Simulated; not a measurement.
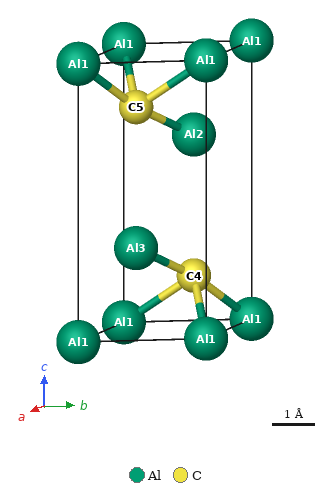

Figure 1. The structure (ball-and-stick view of the cell of the calculation, seen slightly off an axis; atoms are numbered from 1 in the order of the input).

**Single-point calculation, with input and output: Al₃C₂**

The run: single-point calculation of Al₃C₂ (P-3m1, 5 atoms in the cell). Method and program: DFT, RPBE, plane waves, PAW, no spin polarisation.

The structure was made by a generator, so it may or may not be a known phase. Figures and captions count atoms from 1; the log counts them from 0 in places.

Input
```yaml
crystal:
  lattice:
    - [3.1379233234, 0.0, 0.0]
    - [-1.5689616617, 2.7175213132, 0.0]
    - [0.0, 0.0, 6.8327000937]
  atoms:
    - { symbol: Al, position: [0.0, 0.0, 0.0] }
    - { symbol: Al, position: [0.3333333333, 0.6666666667, 0.6902031897] }
    - { symbol: Al, position: [0.6666666667, 0.3333333333, 0.3097968103] }
    - { symbol: C, position: [0.3333333333, 0.6666666667, 0.1834609157] }
    - { symbol: C, position: [0.6666666667, 0.3333333333, 0.8165390843] }
basis:
  ecutwfc: 420
kpoints:
  mp_grid: { grid: [18, 18, 9] }
hamiltonian:
  xc: rpbe
scf:
  occupations: { method: gaussian, width: 0.1 }
output:
  forces: true
  eigenvalues: true
  stress: true
```

Launch command:
```bash
dft run input.yaml --threads 1 --pin off --max-ram 2560MiB --backend cpu --events-out ev --progress --plain --runs-dir out
```

What the program printed
```
Engine: dft, x86_64-unknown-linux-gnu
Pseudopotentials: kind: paw
Pseudopotential: Al, paw, valence charge 3, recommended cutoff 420 eV (normal), Al.paw
Pseudopotential: C, paw, valence charge 4, recommended cutoff 420 eV (normal), C.paw
Functional definition: RPBE
  parameter kappa = 0.804
  parameter beta = 0.06672455060314922
  exchange = rpbe_x(kappa = kappa, mu = beta*pi^2/3)
  correlation = pbe_c(beta = beta)
Crystal: 5 atoms, lattice volume = 58.265 Å³
Basis set: ecut = 420 eV, 1139 PW (Γ), exchange–correlation on 48×48×96 points (8 copies of the dense FFT grid, shifted against one another)
Bands: 14, of which v1, the nominal top of the filled ones, is band 9 counted from 1 (8 counted from 0)
Symmetry: 12 space group operations
Space group: P-3m1 (ITA 164), of the structure as read, at distance tolerance 3.9e-5 Å
k-points: 293 of 2916
Non-local potential: Al, projectors of the file, l = 0: 2, l = 1: 2, l = 2: 1
Non-local potential: C, projectors of the file, l = 0: 2, l = 1: 2, l = 2: 1
PAW form: soft (Blöchl's): semilocal exchange-correlation on the pseudo side does not see the compensation charge
PAW frozen core: Al, regenerated for the run's functional, and the local potential with it (the file was generated under x = pbe(κ = 0.804, μ = 0.2195149727645171), c = pbe(β = 0.06672455060314922))
PAW frozen core: C, regenerated for the run's functional, and the local potential with it (the file was generated under x = pbe(κ = 0.804, μ = 0.2195149727645171), c = pbe(β = 0.06672455060314922))
PAW one-centre angular grid: Al, 110 points (default); XC on 64 Gauss nodes
PAW one-centre angular grid: C, 110 points (default); XC on 64 Gauss nodes
Initial density: superposition of atomic densities (neutral atoms: chi_scale 0, normalization atom), corrected by the library's trained network
Initial wavefunctions: pseudopotential atomic-orbital guess
Functional: x = rpbe, c = pbe(β = 0.06672455060314922)
SCF iter   1: F=—  HF=-2124.634812 eV  |F-HF|=—  |Δ(HF+E_count)|=         —  Δρ=8.17e-3  dr2=1.33e-1  ethr=1.77e-3  ⟨swp⟩=6.1  Hψ=26987  notcnv=0
preconditioner: auto → none  [metal: Δε(μ)=0.008 eV  Ē_g=10.099 eV  σ=0.100 eV  W_gap=0.04  n_scr=4 (ndim 8)  ℏωp=20.1 eV  f_vac=0.000  D(μ)=1.82/eV (n_scr^D=10)  sad-step TF]
SCF iter   2: F=—  HF=-2124.624227 eV  |F-HF|=—  |Δ(HF+E_count)|=   1.06e-2  Δρ=5.36e-3  dr2=7.22e-2  ethr=7.84e-4  ⟨swp⟩=1.0  Hψ=6446  notcnv=0  defer=2
SCF iter   3: F=—  HF=-2124.613226 eV  |F-HF|=—  |Δ(HF+E_count)|=   1.10e-2  Δρ=1.92e-3  dr2=8.23e-3  ethr=4.25e-4  ⟨swp⟩=2.1  Hψ=6250  notcnv=0  defer=4
SCF iter   4: F=—  HF=-2124.611944 eV  |F-HF|=—  |Δ(HF+E_count)|=   1.28e-3  Δρ=3.82e-4  dr2=2.61e-4  ethr=4.84e-5  ⟨swp⟩=1.5  Hψ=4673  notcnv=0  defer=7
SCF iter   5: F=—  HF=-2124.611908 eV  |F-HF|=—  |Δ(HF+E_count)|=   3.62e-5  Δρ=5.42e-5  dr2=1.28e-6  ethr=1.54e-6  ⟨swp⟩=2.2  Hψ=4963  notcnv=0  defer=7
SCF iter   6: F=—  HF=-2124.612001 eV  |F-HF|=—  |Δ(HF+E_count)|=   9.33e-5  Δρ=1.29e-5  dr2=2.76e-7  ethr=5.88e-10  ⟨swp⟩=9.5  Hψ=24399  notcnv=0
SCF iter   7: F=-2124.612001 eV  HF=-2124.612001 eV  |F-HF|=9.36e-10  |Δ(HF+E_count)|=   2.60e-8  Δρ=1.91e-6  dr2=9.41e-10  ethr=5.88e-10  ⟨swp⟩=4.0  Hψ=12042  notcnv=0
SCF 1 converged in 7 iterations: F = -2124.612001 eV  dr2 = 9.41e-10
  greatest PAW one-centre occupation: 0.660 electrons in one spin orbital (limit 2), on the C atom at site 4 (counted from 0), in its partial waves of l = 0
```

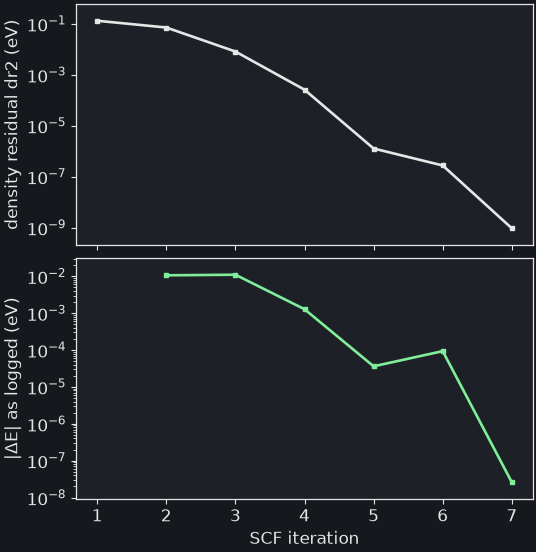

Figure 2. Convergence of the self-consistent field: density residual dr2 and size of the energy change against the SCF iteration. The residual falls at every step.

```
SCF converged after 7 iterations
Free energy (F): -2124.612001 eV
Harris-Foulkes:  -2124.612001 eV  (|F-HF|=9.36e-10)
Internal energy: -2124.602796 eV  (E = F + TS)
E sigma→0 (E₀):  -2124.607399 eV
Entropy (-TS):   -0.009205 eV (-1.841 meV/atom)
Fermi energy:    9.092433 eV
--- Per-component energies (eV) ---
  E_band       = 56.368989
  E_kinetic    = 254.037474
  E_local      = -274.370379  (includes V_loc(G=0)·N_el)
  E_nonlocal   = 80.483319
  E_hartree    = 114.015158
  E_xc         = -218.925492
  E_vxc        = -210.021791  (∫ρ·V_xc dr)
  E_paw        = -1610.312640  (= ΣΔE_a)
  E_vpaw       = -21.790065  (= ΣTr[D̂ρ^β])
  E_aug_tail   = 0.000008  (compensation charges beyond the density's cutoff)
  E_ewald      = -469.448831
  E_core_change = -0.081413  (= ΣΔE_core)
  E_smearing   = -0.009205  (= −TS)
  E_closure    = 0.000000  (closes the sum)
  Σ components = -2124.612001   (vs F -2124.612001, Δ=0.00e0)
--- Forces (eV/Å), atoms counted from 1 ---
  atom   1  Al     0.00000000    -0.00000000     0.00000000
  atom   2  Al     0.00000000     0.00000000    -0.14241904
  atom   3  Al    -0.00000000    -0.00000000     0.14241904
  atom   4  C      0.00000000    -0.00000000    -0.03152738
  atom   5  C      0.00000000     0.00000000     0.03152738
  max |Σ_I F_I| component: 9.25e-18 eV/Å
--- Stress (GPa, compression-positive) ---
        2.874761      -0.000000      -0.000000
       -0.000000       2.874761      -0.000000
       -0.000000      -0.000000       2.446767
  P = ⅓ Tr σ = 2.7321 GPa (27.321 kbar)
--- Band table (eV; the first three rows and the last of 293) ---
  k-point 0: bands = ["-5.5742", "-3.7277", "0.7277", "6.5252", "7.1441", "8.1369", "8.1369", "8.6519", "8.6519", "14.0164", "15.1666", "15.5952", "16.0638", "16.0638"]
  k-point 1: bands = ["-5.5603", "-3.7689", "0.8450", "5.7970", "7.8733", "8.1392", "8.1392", "8.6491", "8.6491", "14.0196", "14.9262", "15.7928", "16.0577", "16.0577"]
  k-point 2: bands = ["-5.5230", "-3.8721", "1.1794", "4.8587", "8.1455", "8.1455", "8.6423", "8.6423", "8.7973", "14.0210", "14.5267", "16.0445", "16.0445", "16.0741"]
  k-point 292: bands = ["-1.5164", "-1.5164", "2.2613", "2.7476", "2.7476", "3.4889", "6.6798", "6.6798", "9.5791", "9.5791", "10.2281", "12.2581", "16.9130", "17.7522"]
```

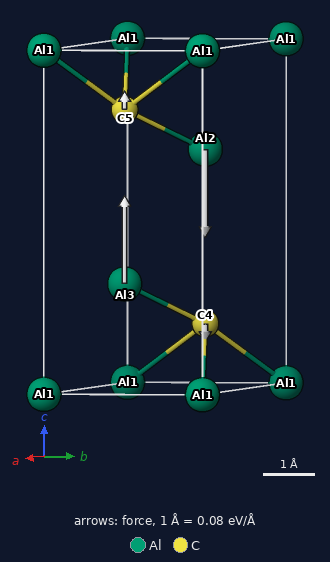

Figure 3. Forces on the atoms as white arrows (ball-and-stick view of the cell of the calculation, seen at an oblique angle; atoms are numbered from 1 in the order of the input). The largest act on Al2, Al3 (0.14 eV/Å). The geometry is not a stationary point of this energy.

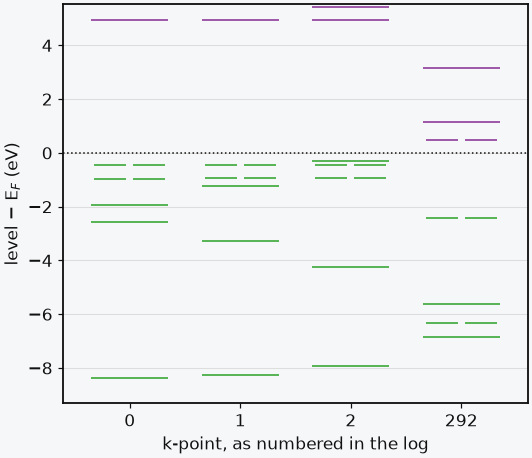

Figure 4. Kohn–Sham levels near the Fermi level (dotted) at the few k-points that the log prints; levels within 0.02 eV of each other stand side by side. The system is metallic on the full mesh.

Summary

- outcome: converged
- space group (tolerance 0.01 Å): P-3m1 (164)
- electrons treated: 17
- free energy: −2124.6120 eV
- Fermi energy: 9.092 eV
- gap on the k-point mesh: none (metallic)
- pressure: 2.73 GPa
- largest force (length of the vector): 0.142 eV/Å
- hardware: 1 thread of Intel Xeon @ 2.70GHz, 189 GiB of memory available, shared host
- wall time: 13 s
- peak memory: 0.5 GiB

Remarks

Settings chosen away from the usual ones: kpoints.mp_grid.grid set to [18, 18, 9] (from [12, 12, 6]); hamiltonian.xc set to rpbe (from pbe).
